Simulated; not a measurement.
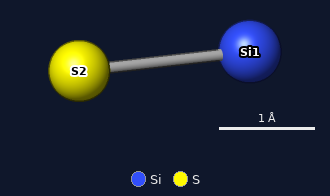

*The structure (ball-and-stick view, seen at a tilt; atoms are numbered from 1 in the order of the input).*

Bond lengths as drawn: S–Si 1.94 Å.

**Single-point calculation, with input and output: SiS (charge +1)**

SiS (silylene, thioxo-), charge +1, multiplicity 2, computed with PBE0/aug-cc-pVTZ, UKS.

The geometry was optimised with PBE0/aug-cc-pVTZ.

Input file
```yaml
basis:
  gaussian:
    orbitals: aug-cc-pVTZ
crystal:
  periodic: [false, false, false]
  atoms:
    - symbol: Si
      position_ang: [-0.000000, -0.000000, -0.003597]
    - symbol: S
      position_ang: [0.000000, 0.000000, 1.932918]
hamiltonian:
  xc: pbe0
total_charge: 1
magnetization:
  spin_polarized: true
  initial_magnetization: 1
```

Hardware: 1 thread of Arm Neoverse V2, 128 GiB of memory available, shared host.

Command:
```bash
dft run run.yaml --threads 1 --pin off --max-ram 3480MiB --events-out events.jsonl --progress --plain --runs-dir runs
```

What the program printed
```
Functional definition: PBE0
  name "PBE0"
  parameter a = 0.25
  parameter kappa = 0.804
  parameter beta = 0.06672455060314922
  exchange = (1 - a)*pbe_x(kappa = kappa, mu = beta*pi^2/3) + a*exact_x
  correlation = pbe_c(beta = beta)
714 factors; their error is unknown
mean field evaluation 1: about -18688.9479 eV, gradient 3.2e1 eV
mean field evaluation 2: about -18631.4481 eV, gradient 8.6e1 eV
mean field evaluation 4: about -18695.8918 eV, gradient 7.2e0 eV
mean field evaluation 8: about -18696.3297 eV, gradient 7.3e-2 eV
mean field evaluation 16: about -18696.3299 eV, gradient 3.2e-5 eV
mean field -18696.32991974 eV, -687.0774517229 hartree, gradient 5.5e-6 eV, S^2 0.759854; 1 other end points of the search recorded, 0 dependent functions left out
reference -18696.32993856 eV, -687.0774524146 hartree; 15, 14 occupied and 85, 86 virtual orbitals, 714 factors
Total energy: -18696.32993856 eV, -687.0774524146 hartree
```

Key numbers

- outcome: converged
- total energy: −687.077452 hartree
- basis functions: 100
- ⟨S²⟩: 0.760
- SCF solution under orbital rotations: stable
- wall time: 7.2 s
- peak memory: 0.24 GiB
